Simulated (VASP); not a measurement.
Geometry relaxation of Li₃Zn

The run: geometry relaxation of Li₃Zn (P4/mmm, 4 atoms in the cell). Method and program: Kohn-Sham DFT of a periodic cell, PBE, VASP PAW PBE potentials, recommended, no spin polarisation (VASP 6.6.1).

The structure was built on a prototype by a generator; it need not be a known phase. It belongs to a series of runs on one base structure; here: strain = 0.02.

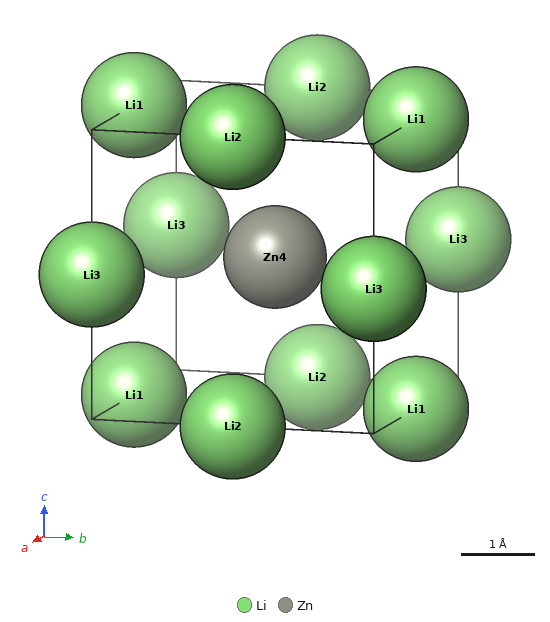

Figure 1. The input geometry (spheres-only view of the cell of the calculation, seen slightly off an axis; atoms are numbered from 1 in the order of the input).

### INCAR
```
SYSTEM = Li3Zn
ALGO     = Normal         ! electronic algorithm
EDIFF    = 1E-6           ! SCF threshold, eV
EDIFFG   = -0.01          ! ionic threshold
ENCUT    = 520            ! plane-wave cutoff, eV
GGA      = PE             ! functional
IBRION   = 2              ! ionic algorithm
ISIF     = 2              ! what is computed and relaxed
ISMEAR   = -1             ! smearing method
LASPH    = .True.         ! aspherical terms in the spheres
LCHARG   = .False.        ! write CHGCAR
LREAL    = .False.        ! projectors in reciprocal space
LWAVE    = .False.        ! write WAVECAR
NELM     = 80             ! most SCF steps
NSW      = 60             ! ionic steps
PREC     = Accurate       ! precision mode
SIGMA    = 0.05           ! smearing width, eV
```

### KPOINTS
```
k-points
0
Gamma
  5 5 5
  0 0 0
```

### POSCAR
```
Li3Zn
1.0
    4.1360592000      0.0000000000      0.0000000000
    0.0000000000      4.0549600000      0.0000000000
    0.0000000000      0.0000000000      4.0549600000
Li Zn
3 1
Direct
    0.5000000000      0.0000000000      0.0000000000
    0.0000000000      0.5000000000      0.0000000000
    0.0000000000      0.0000000000      0.5000000000
    0.5000000000      0.5000000000      0.5000000000
```

Run on 1 thread of AMD EPYC (Zen 5), 450 GiB of memory available, shared host.

Run as:
```bash
cat potpaw_PBE.64/Li_sv/POTCAR potpaw_PBE.64/Zn/POTCAR > POTCAR
mpirun -np 1 vasp_std > vasp.out
```

### OSZICAR
```
N       E                     dE             d eps       ncg     rms          rms(c)
DAV:   1     0.871587656434E+02    0.87159E+02   -0.99769E+03   504   0.163E+03
DAV:   2     0.586255495782E+01   -0.81296E+02   -0.79876E+02   528   0.324E+02
DAV:   3    -0.693367433242E+01   -0.12796E+02   -0.12738E+02   990   0.710E+01
DAV:   4    -0.748398693915E+01   -0.55031E+00   -0.55016E+00   570   0.214E+01
DAV:   5    -0.752415910547E+01   -0.40172E-01   -0.40169E-01   842   0.392E+00    0.247E+00
DAV:   6    -0.724920624037E+01    0.27495E+00   -0.19647E+00   588   0.207E+01    0.152E+00
DAV:   7    -0.722831225701E+01    0.20894E-01   -0.13442E-01   626   0.490E+00    0.447E-01
DAV:   8    -0.722233904083E+01    0.59732E-02   -0.10505E-02   618   0.901E-01    0.128E-01
DAV:   9    -0.722170653377E+01    0.63251E-03   -0.23228E-03   672   0.472E-01    0.349E-02
DAV:  10    -0.722163047168E+01    0.76062E-04   -0.52672E-04   630   0.211E-01    0.104E-02
DAV:  11    -0.722163058255E+01   -0.11087E-06   -0.13581E-05   698   0.383E-02    0.573E-03
DAV:  12    -0.722163011600E+01    0.46655E-06   -0.10348E-06   442   0.106E-02
   1 F= -.72216301E+01 E0= -.72169057E+01  d E =-.722163E+01
```

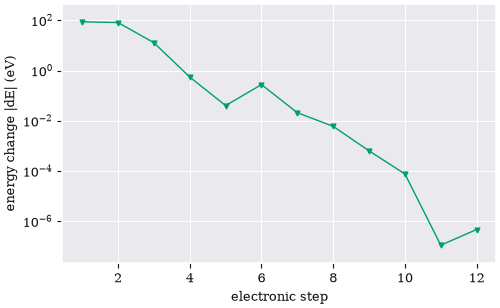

Figure 2. Convergence of the self-consistent field: energy change |dE| against the electronic step. It takes 12 electronic steps. The density is held fixed in the first few steps, and dE rises again when its update begins.

### Parts of OUTCAR
```
SYSTEM = Li3Zn
   EDIFF = 1E-6
   EDIFFG = -0.01
   ENCUT = 520
   GGA = PE
   IBRION = 2
   ISIF = 2
   ISMEAR = -1
   LASPH = .True.
   LREAL = .False.
   NELM = 80
   NSW = 60
   PREC = Accurate

 ion  position               nearest neighbor table
   1  0.500  0.000  0.000-
   2  0.000  0.500  0.000-
   3  0.000  0.000  0.500-
   4  0.500  0.500  0.500-

  LATTYP: Found a simple tetragonal cell.
 ALAT       =     4.0549600000
 C/A-ratio  =     1.0200000000

  Lattice vectors:

 A1 = (   0.0000000000,   4.0549600000,   0.0000000000)
 A2 = (   0.0000000000,   0.0000000000,   4.0549600000)
 A3 = (   4.1360592000,   0.0000000000,   0.0000000000)

Analysis of symmetry for initial positions (statically):
=====================================================================
 Subroutine PRICEL returns:
 Original cell was already a primitive cell.

 Routine SETGRP: Setting up the symmetry group for a
 simple tetragonal supercell.

 Subroutine GETGRP returns: Found 16 space group operations
 (whereof 16 operations were pure point group operations)
 out of a pool of 16 trial point group operations.

The static configuration has the point symmetry D_4h.

Analysis of symmetry for dynamics (positions and initial velocities):
=====================================================================
 Subroutine PRICEL returns:
 Original cell was already a primitive cell.

 Routine SETGRP: Setting up the symmetry group for a
 simple tetragonal supercell.

 Subroutine GETGRP returns: Found 16 space group operations
 (whereof 16 operations were pure point group operations)
 out of a pool of 16 trial point group operations.

The dynamic configuration has the point symmetry D_4h.

 Subroutine INISYM returns: Found 16 space group operations
 (whereof 16 operations are pure point group operations),
 and found     1 'primitive' translations

----------------------------------------------------------------------------------------

                                     Primitive cell

  volume of cell :      68.0080

  direct lattice vectors                    reciprocal lattice vectors
     4.136059200  0.000000000  0.000000000     0.241776036  0.000000000  0.000000000
     0.000000000  4.054960000  0.000000000     0.000000000  0.246611557  0.000000000
     0.000000000  0.000000000  4.054960000     0.000000000  0.000000000  0.246611557

  length of vectors
     4.136059200  4.054960000  4.054960000     0.241776036  0.246611557  0.246611557

  position of ions in fractional coordinates (direct lattice)
     0.500000000  0.000000000  0.000000000
     0.000000000  0.500000000  0.000000000
     0.000000000  0.000000000  0.500000000
     0.500000000  0.500000000  0.500000000

  ion indices of the primitive-cell ions
   primitive index   ion index
                 1           1
                 2           2
                 3           3
                 4           4

----------------------------------------------------------------------------------------

 KPOINTS: k-points

Automatic generation of k-mesh.
 Grid dimensions read from file:
 generate k-points for:    5    5    5

 Generating k-lattice:

  Cartesian coordinates                     Fractional coordinates (reciprocal lattice)
     0.048355207  0.000000000  0.000000000     0.200000000  0.000000000  0.000000000
     0.000000000  0.049322311  0.000000000     0.000000000  0.200000000  0.000000000
     0.000000000  0.000000000  0.049322311     0.000000000  0.000000000  0.200000000

  Length of vectors
     0.048355207  0.049322311  0.049322311

  Shift w.r.t. Gamma in fractional coordinates (k-lattice)
     0.000000000  0.000000000  0.000000000

 Subroutine IBZKPT returns following result:
 ===========================================

 Found     18 irreducible k-points:

 Following reciprocal coordinates:
            Coordinates               Weight
  0.000000  0.000000  0.000000      1.000000
  0.200000  0.000000  0.000000      2.000000
  0.400000  0.000000  0.000000      2.000000
  0.000000  0.200000  0.000000      4.000000
  0.200000  0.200000  0.000000      8.000000
  0.400000  0.200000  0.000000      8.000000
  0.000000  0.400000  0.000000      4.000000
  0.200000  0.400000  0.000000      8.000000
  0.400000  0.400000  0.000000      8.000000
  0.000000  0.200000  0.200000      4.000000
  0.200000  0.200000  0.200000      8.000000
  0.400000  0.200000  0.200000      8.000000
  0.000000  0.400000  0.200000      8.000000
  0.200000  0.400000  0.200000     16.000000
  0.400000  0.400000  0.200000     16.000000
  0.000000  0.400000  0.400000      4.000000
  0.200000  0.400000  0.400000      8.000000
  0.400000  0.400000  0.400000      8.000000
   k-points           NKPTS =     18   k-points in BZ     NKDIM =     18   number of bands    NBANDS=     14
   number of dos      NEDOS =    301   number of ions     NIONS =      4
   total plane-waves  NPLWV =  28800
   dimension x,y,z NGX =    32 NGY =   30 NGZ =   30
   dimension x,y,z NGXF=    64 NGYF=   60 NGZF=   60
   ions per type =               3   1
   NGX,Y,Z   is equivalent  to a cutoff of  12.86, 12.30, 12.30 a.u.
   NGXF,Y,Z  is equivalent  to a cutoff of  25.72, 24.60, 24.60 a.u.
 SYSTEM =  Li3Zn
   PREC   = accura    normal or accurate (medium, high low for compatibility)
   ISTART =      0    job   : 0-new  1-cont  2-samecut
   ICHARG =      2    charge: 1-file 2-atom 10-const
   ISPIN  =      1    spin polarized calculation?
   LNONCOLLINEAR =      F non collinear calculations
   LSORBIT =      F    spin-orbit coupling
   LASPH  =      T    aspherical Exc in radial PAW
   ENCUT  =  520.0 eV  38.22 Ry    6.18 a.u.   7.69  7.54  7.54*2*pi/ulx,y,z
   NELM   =     80;   NELMIN=  2; NELMDL= -5     # of ELM steps
   EDIFF  = 0.1E-05   stopping-criterion for ELM
   LREAL  =      F    real-space projection
   EDIFFG = -.1E-01   stopping-criterion for IOM
   NSW    =     60    number of steps for IOM
   IBRION =      2    ionic relax: 0-MD 1-quasi-New 2-CG
   NFREE  =      1    steps in history (QN), initial steepest desc. (CG)
   ISIF   =      2    stress and relaxation
   ISYM   =      2    0-nonsym 1-usesym 2-fastsym
   POTIM  = 0.5000    time-step for ionic-motion
   TEBEG  =    0.0;   TEEND  =   0.0 temperature during run
   PSTRESS=    0.0 pullay stress
   NELECT =      21.0000    total number of electrons
   NUPDOWN=      -1.0000    fix difference up-down
   EMIN   =  10.00;   EMAX   =-10.00  energy-range for DOS
   EFERMI =   0.00;   METHOD = LEGACY
   ISMEAR =    -1;   SIGMA  =   0.05  broadening in eV -4-tet -1-fermi 0-gaus
   EFERMI_NEDOS =   21; number of points for ismear=-14 and -15
   IALGO  =     38    algorithm
   IMIX   =      4    mixing-type and parameters
     AMIX     =   0.40;   BMIX     =  1.00
     AMIX_MAG =   1.60;   BMIX_MAG =  1.00
  volume/ion in A,a.u.               =      17.00       114.74
  Fermi-wavevector in a.u.,A,eV,Ry     =   1.106525  2.091029 16.658946  1.224398
  Thomas-Fermi vector in A             =   2.243027
   LORBIT       =      0    0 simple, 1 ext, 2 COOP (PROOUT), +10 PAW based schemes
   GGA     = PE    functional components
   LHFCALC =     F    Hartree Fock is set to
   AEXX    =    0.0000 exact exchange contribution
   IVDW    =     0    specifies the selected vdW correction
   LEPSILON=     F    determine dielectric tensor
   LRPA    =     F    only Hartree local field effects (RPA)
 conjugate gradient relaxation of ions
 non-spin polarized calculation
  energy-cutoff  :      520.00
  volume of cell :       68.01
 maximum number of plane-waves:      1844
 NGX is ok and might be reduce to    32
   NGX = 15   NGY = 15   NGZ = 15

 number of electron      21.0000008 magnetization

 Free energy of the ion-electron system (eV)
  ---------------------------------------------------
  ext. energy  EPLUGINS =         0.00000000
  ---------------------------------------------------
  free energy    TOTEN  =        -7.22163012 eV

  energy without entropy =       -7.21218119  energy(sigma->0) =       -7.21690565

 E-fermi :   1.5099     XC(G=0):  -8.3733     alpha+bet : -8.2630

 val. band max:        1.4768193723   @ k =   0.0000   0.2000   0.2000
 cond. band min:       1.6153851997   @ k =   0.2000   0.2000   0.2000
 fundamental gap:      0.1385658273
 Fermi energy:         1.5098522027

 k-point     1 :       0.0000    0.0000    0.0000
  band No.  band energies     occupation
      1     -44.8899      2.00000
      2     -44.8585      2.00000
      3     -44.8407      2.00000
      4      -5.6690      2.00000
      5      -5.6652      2.00000
      6      -5.6005      2.00000
      7      -5.5999      2.00000
      8      -5.5999      2.00000
      9      -4.4143      2.00000
     10       2.2831      0.00000
     11       2.5719      0.00000
     12       2.5719      0.00000
     13       4.3879      0.00000
     14       6.7654      0.00000

 k-point     2 :       0.2000    0.0000    0.0000
  band No.  band energies     occupation
      1     -44.8879      2.00000
      2     -44.8584      2.00000
      3     -44.8426      2.00000
      4      -5.6705      2.00000
      5      -5.6470      2.00000
      6      -5.6117      2.00000
      7      -5.6117      2.00000
      8      -5.5996      2.00000
      9      -4.1702      2.00000
     10       0.7343      2.00000
     11       2.9411      0.00000
     12       2.9411      0.00000
     13       5.2606      0.00000
     14       6.7187      0.00000

 k-point     3 :       0.4000    0.0000    0.0000
  band No.  band energies     occupation
      1     -44.8843      2.00000
      2     -44.8584      2.00000
      3     -44.8461      2.00000
      4      -5.6731      2.00000
      5      -5.6305      2.00000
      6      -5.6305      2.00000
      7      -5.6224      2.00000
      8      -5.5982      2.00000
      9      -3.5644      2.00000
     10      -0.9501      2.00000
     11       3.9913      0.00000
     12       3.9913      0.00000
     13       5.7712      0.00000
     14       5.9781      0.00000

 k-point     4 :       0.0000    0.2000    0.0000
  band No.  band energies     occupation
      1     -44.8867      2.00000
      2     -44.8609      2.00000
      3     -44.8413      2.00000
      4      -5.6679      2.00000
      5      -5.6468      2.00000
      6      -5.6140      2.00000
      7      -5.6138      2.00000
      8      -5.5988      2.00000
      9      -4.1553      2.00000
     10       0.9199      1.99998
     11       2.6687      0.00000
     12       2.9575      0.00000
     13       5.1314      0.00000
     14       6.6013      0.00000

 k-point     5 :       0.2000    0.2000    0.0000
  band No.  band energies     occupation
      1     -44.8850      2.00000
      2     -44.8609      2.00000
      3     -44.8430      2.00000
      4      -5.6615      2.00000
      5      -5.6331      2.00000
      6      -5.6258      2.00000
      7      -5.6131      2.00000
      8      -5.6098      2.00000
      9      -3.9096      2.00000
     10       0.9118      1.99999
     11       1.3994      1.80201
     12       3.3253      0.00000
     13       5.2488      0.00000
     14       7.0159      0.00000

 [... the levels of 12 k-points are left out ...]

 k-point    18 :       0.4000    0.4000    0.4000
  band No.  band energies     occupation
      1     -44.8720      2.00000
      2     -44.8695      2.00000
      3     -44.8463      2.00000
      4      -5.6573      2.00000
      5      -5.6529      2.00000
      6      -5.6513      2.00000
      7      -5.5693      2.00000
      8      -5.5657      2.00000
      9      -1.4949      2.00000
     10       0.7241      2.00000
     11       0.7262      2.00000
     12       0.9554      1.99997
     13       1.8084      0.00509
     14       5.1991      0.00000

------------------------ aborting loop because EDIFF is reached ----------------------------------------

  FORCE on cell =-STRESS in cart. coord.  units (eV):
  Direction    XX          YY          ZZ          XY          YZ          ZX
  --------------------------------------------------------------------------------------
  -------------------------------------------------------------------------------------
  Total       -0.1810494     -0.1419588     -0.1419588      0.0000000      0.0000000     -0.0000000
  in kB       -4.2652831     -3.3443600     -3.3443600      0.0000000      0.0000000     -0.0000000
  external PRESSURE =      -3.6513343 kB  Pullay stress =       0.0000000 kB

 VOLUME and BASIS-vectors are now :
 -----------------------------------------------------------------------------
  energy-cutoff  :      520.00
  volume of cell :       68.01
      direct lattice vectors                 reciprocal lattice vectors
     4.136059200  0.000000000  0.000000000     0.241776036  0.000000000  0.000000000
     0.000000000  4.054960000  0.000000000     0.000000000  0.246611557  0.000000000
     0.000000000  0.000000000  4.054960000     0.000000000  0.000000000  0.246611557

 POSITION                                       TOTAL-FORCE (eV/Angst)
 -----------------------------------------------------------------------------------
      2.06803      0.00000      0.00000         0.000000      0.000000      0.000000
      0.00000      2.02748      0.00000         0.000000      0.000000      0.000000
      0.00000      0.00000      2.02748         0.000000      0.000000      0.000000
      2.06803      2.02748      2.02748         0.000000      0.000000      0.000000
 -----------------------------------------------------------------------------------
    total drift:                                0.000000      0.000000     -0.000000

  FREE ENERGIE OF THE ION-ELECTRON SYSTEM (eV)
  ---------------------------------------------------
  free  energy   TOTEN  =        -7.2216301160 eV

  energy  without entropy=       -7.2121811911  energy(sigma->0) =       -7.21690565

 reached required accuracy - stopping structural energy minimisation
```

### CONTCAR
```
Li3Zn
   1.00000000000000
     4.1360592000000000    0.0000000000000000    0.0000000000000000
     0.0000000000000000    4.0549600000000003    0.0000000000000000
     0.0000000000000000    0.0000000000000000    4.0549600000000003
  Li              Zn
     3     1
Direct
     0.5000000000000000    0.0000000000000000    0.0000000000000000
     0.0000000000000000    0.5000000000000000    0.0000000000000000
     0.0000000000000000    0.0000000000000000    0.5000000000000000
     0.5000000000000000    0.5000000000000000    0.5000000000000000

  0.00000000E+00  0.00000000E+00  0.00000000E+00
  0.00000000E+00  0.00000000E+00  0.00000000E+00
  0.00000000E+00  0.00000000E+00  0.00000000E+00
  0.00000000E+00  0.00000000E+00  0.00000000E+00
```

### Results in brief

| quantity | value |
| --- | --- |
| outcome | converged |
| space group (tolerance 0.01 Å) | P4/mmm (123) |
| electrons treated | 21 |
| free energy | −7.2216 eV |
| Fermi energy | 1.510 eV |
| gap on the k-point mesh | none (metallic) |
| pressure | −0.37 GPa |
| final volume | 68.01 Å³ |
| largest force (length of the vector) | under 0.001 eV/Å |
| wall time | 8 s |
| peak memory | 0.14 GiB |
